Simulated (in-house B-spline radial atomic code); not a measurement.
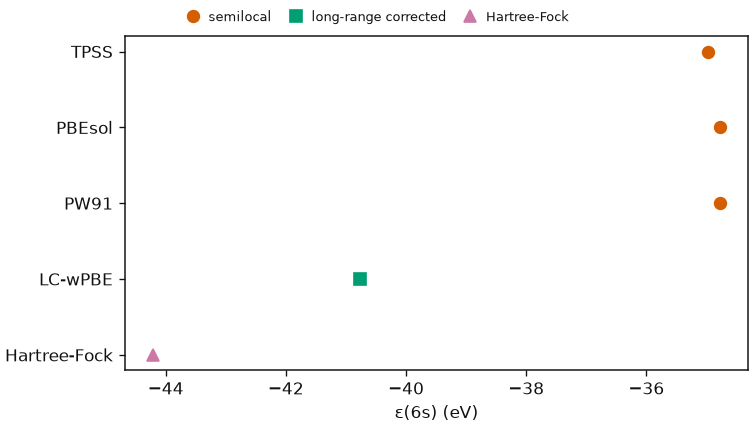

The neutral radium atom in the configuration [Rn] 7s2. All runs are scalar-relativistic, spin-polarised and spherical, computed with an in-house B-spline radial code (spin-free X2C). Hartree-Fock is the average over the configuration. The plot shows the eigenvalue (eV) of the 6s orbital by 5 methods.

How much do the methods differ, and in which order?

Answer. The deepest is Hartree-Fock (−44.2) and the shallowest PBEsol (−34.8), a spread of 9.44 eV. In order (eV): Hartree-Fock (−44.2), LC-wPBE (−40.8), TPSS (−35.0), PW91 (−34.8), PBEsol (−34.8). On the whole, exact exchange removes self-interaction and deepens occupied levels.

Cost: 5 timed runs behind this took 0.52 to 7.1 s of wall time each (median 0.76 s), on one thread (processor not recorded).
